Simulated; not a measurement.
# Ru: single-point calculation

- system: Ru (R-3m, 2 atoms in the cell)
- method: DFT PBE, scalar-relativistic, plane waves, PAW, no spin polarisation

The structure was made by swapping elements on the sites of another compound; it need not be a known phase. It belongs to a series of runs on one base structure; here: grey arsenic (A7) type (R-3m, No. 166). Figures and captions count atoms from 1; the log counts them from 0 in places.

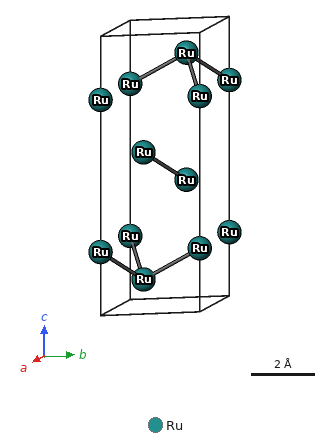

Figure 1. The structure as given in the input (ball-and-stick view of the cell 3 times as large as that of the calculation, set on its symmetry axes, seen slightly off an axis).

## The input
```yaml
crystal:
  lattice:
    - [1.6398700866, 0.9467794359, 3.0409424665]
    - [-1.6398700866, 0.9467794359, 3.0409424665]
    - [0.0, -1.8935588719, 3.0409424665]
  atoms:
    - { symbol: Ru, position: [0.22754, 0.22754, 0.22754] }
    - { symbol: Ru, position: [0.77246, 0.77246, 0.77246] }
basis:
  ecutwfc: 420
kpoints:
  mp_grid: { grid: [6, 6, 6] }
hamiltonian:
  xc: pbe
scf:
  occupations: { method: gaussian, width: 0.1 }
  lower_state_search: "off"
output:
  forces: true
  stress: true
  eigenvalues: true
```

Machine: 1 thread of an Arm (aarch64) CPU, shared host.

## What the program printed
```
Engine: dft, aarch64-unknown-linux-gnu
Pseudopotentials: kind: paw
Pseudopotential: Ru, paw, valence charge 16, recommended cutoff 420 eV (normal), Ru.paw
Functional definition: PBE
  parameter kappa = 0.804
  parameter beta = 0.06672455060314922
  exchange = pbe_x(kappa = kappa, mu = beta*pi^2/3)
  correlation = pbe_c(beta = beta)
Crystal: 2 atoms, lattice volume = 28.328 Å³
Basis set: ecut = 420 eV, 551 PW (Γ), exchange–correlation on 48×48×48 points (8 copies of the dense FFT grid, shifted against one another)
Bands: 20, of which v1, the nominal top of the filled ones, is band 16 counted from 1 (15 counted from 0)
Symmetry: 12 space group operations
Space group: R-3m (ITA 166), of the structure as read, at distance tolerance 3.0e-5 Å
k-points: 32 of 216
Non-local potential: Ru, projectors of the file, l = 0: 3, l = 1: 2, l = 2: 2, l = 3: 1
PAW form: soft (Blöchl's): semilocal exchange-correlation on the pseudo side does not see the compensation charge
PAW one-centre angular grid: Ru, 590 points (default); XC on 64 Gauss nodes
Initial density: superposition of atomic densities (neutral atoms: chi_scale 0, normalization atom), corrected by the library's trained network
Initial wavefunctions: pseudopotential atomic-orbital guess
Functional: x = pbe(κ = 0.804, μ = 0.2195149727645171), c = pbe(β = 0.06672455060314922)
SCF iter   1: F=—  HF=-11754.036296 eV  |F-HF|=—  |Δ(HF+E_count)|=         —  Δρ=1.51e-2  dr2=2.59e-2  ethr=1.77e-3  ⟨swp⟩=5.2  Hψ=2860  notcnv=0
preconditioner: auto → Kerker (q_TF=auto, 2.784 Å⁻¹)  [metal: Δε(μ)=0.086 eV  Ē_g=6.286 eV  σ=0.100 eV  W_gap=0.46  n_scr=14 (ndim 8)  ℏωp=27.9 eV  f_vac=0.000  D(μ)=1.99/eV (n_scr^D=20)]
SCF iter   2: F=—  HF=-11754.028830 eV  |F-HF|=—  |Δ(HF+E_count)|=   7.47e-3  Δρ=8.05e-3  dr2=7.82e-3  ethr=8.10e-5  ⟨swp⟩=1.6  Hψ=991  notcnv=0
SCF iter   3: F=—  HF=-11754.027399 eV  |F-HF|=—  |Δ(HF+E_count)|=   1.43e-3  Δρ=9.74e-4  dr2=1.71e-4  ethr=2.44e-5  ⟨swp⟩=2.1  Hψ=1051  notcnv=0
SCF iter   4: F=—  HF=-11754.027422 eV  |F-HF|=—  |Δ(HF+E_count)|=   2.31e-5  Δρ=2.04e-4  dr2=4.45e-6  ethr=5.35e-7  ⟨swp⟩=2.0  Hψ=990  notcnv=0
SCF iter   5: F=—  HF=-11754.027426 eV  |F-HF|=—  |Δ(HF+E_count)|=   3.56e-6  Δρ=5.45e-5  dr2=5.41e-7  ethr=1.39e-8  ⟨swp⟩=2.0  Hψ=1056  notcnv=0
SCF iter   6: F=-11754.027426 eV  HF=-11754.027426 eV  |F-HF|=5.82e-9  |Δ(HF+E_count)|=   1.07e-7  Δρ=1.25e-5  dr2=3.08e-8  ethr=3.13e-10  ⟨swp⟩=5.4  Hψ=2733  notcnv=0
SCF 1 converged in 6 iterations: F = -11754.027426 eV  dr2 = 3.08e-8
  greatest PAW one-centre occupation: 0.999 electrons in one spin orbital (limit 2), on the Ru atom at site 1 (counted from 0), in its partial waves of l = 0
```

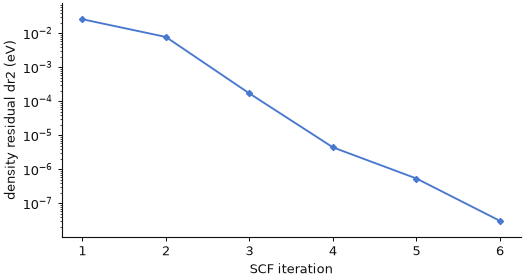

Figure 2. Convergence of the self-consistent field: density residual dr2 against the SCF iteration. The residual falls at every step.

```
SCF converged after 6 iterations
Free energy (F): -11754.027426 eV
Harris-Foulkes:  -11754.027426 eV  (|F-HF|=5.82e-9)
Internal energy: -11754.017008 eV  (E = F + TS)
E sigma→0 (E₀):  -11754.022217 eV
Entropy (-TS):   -0.010418 eV (-5.209 meV/atom)
Fermi energy:    22.768675 eV
--- Per-component energies (eV) ---
  E_band       = -142.438224
  E_kinetic    = 1044.536579
  E_local      = -2879.051242  (includes V_loc(G=0)·N_el)
  E_nonlocal   = 694.242569
  E_hartree    = 964.558539
  E_xc         = -383.725711
  E_vxc        = -481.960491  (∫ρ·V_xc dr)
  E_paw        = -6925.444887  (= ΣΔE_a)
  E_vpaw       = -449.329034  (= ΣTr[D̂ρ^β])
  E_aug_tail   = -0.000331  (compensation charges beyond the density's cutoff)
  E_ewald      = -4269.132524
  E_smearing   = -0.010418  (= −TS)
  E_closure    = -0.000000  (closes the sum)
  Σ components = -11754.027426   (vs F -11754.027426, Δ=0.00e0)
--- Forces (eV/Å), atoms counted from 1 ---
  atom   1  Ru     0.00000000    -0.00000000     3.82860028
  atom   2  Ru     0.00000000     0.00000000    -3.82860028
  max |Σ_I F_I| component: 8.88e-16 eV/Å
--- Stress (GPa, compression-positive) ---
       66.292260       0.000000       0.000000
        0.000000      66.292260       0.000000
       -0.000000       0.000000      42.676516
  P = ⅓ Tr σ = 58.4203 GPa (584.203 kbar)
--- Band table (eV; the first three rows and the last of 32) ---
  k-point 0: bands = ["-50.8524", "-49.9596", "-21.2709", "-21.2709", "-20.9354", "-19.8437", "-19.7713", "-19.7713", "14.9547", "16.6213", "16.6213", "16.9585", "16.9827", "16.9827", "22.9592", "24.6470", "24.6470", "26.6308", "26.6308", "32.5994"]
  k-point 1: bands = ["-50.7973", "-50.0144", "-21.2924", "-21.2897", "-20.9497", "-19.8602", "-19.7683", "-19.7670", "15.6901", "16.3776", "16.8106", "17.0182", "17.6985", "17.8863", "22.6323", "23.9865", "24.0953", "25.9319", "25.9479", "33.0703"]
  k-point 2: bands = ["-50.6527", "-50.1585", "-21.3353", "-21.3264", "-20.9760", "-19.9329", "-19.7592", "-19.7243", "16.6089", "17.1852", "17.6409", "17.7848", "19.1529", "19.4464", "21.1897", "22.2127", "23.4092", "24.5072", "24.7651", "29.2342"]
  k-point 31: bands = ["-50.7737", "-50.0392", "-21.1649", "-21.1649", "-20.6316", "-20.2489", "-19.9159", "-19.9159", "17.7386", "17.9466", "18.4086", "18.4086", "18.4689", "18.4689", "21.6421", "22.6333", "22.6333", "23.0372", "23.0372", "25.3297"]
```

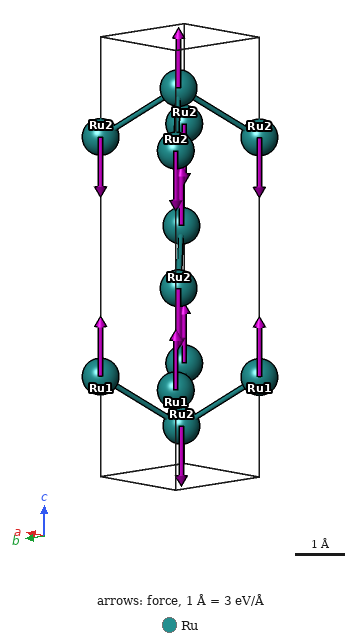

Figure 3. Forces on the atoms as pink arrows (ball-and-stick view of the cell 3 times as large as that of the calculation, set on its symmetry axes, seen at an oblique angle; atoms are numbered from 1 in the order of the input). The largest act on Ru1, Ru2 (3.83 eV/Å). The geometry is not a stationary point of this energy.

## Key numbers

- outcome: converged
- space group (tolerance 0.01 Å): R-3m (166)
- electrons treated: 32
- free energy: −11754.0274 eV
- Fermi energy: 22.769 eV
- gap on the k-point mesh: none (metallic)
- pressure: 58.42 GPa
- largest force (length of the vector): 3.829 eV/Å
- wall time: 1.1 s
- peak memory: 0.27 GiB

## Remarks

The cell is under a pressure of 58 GPa at this level, so it is not at its equilibrium volume.
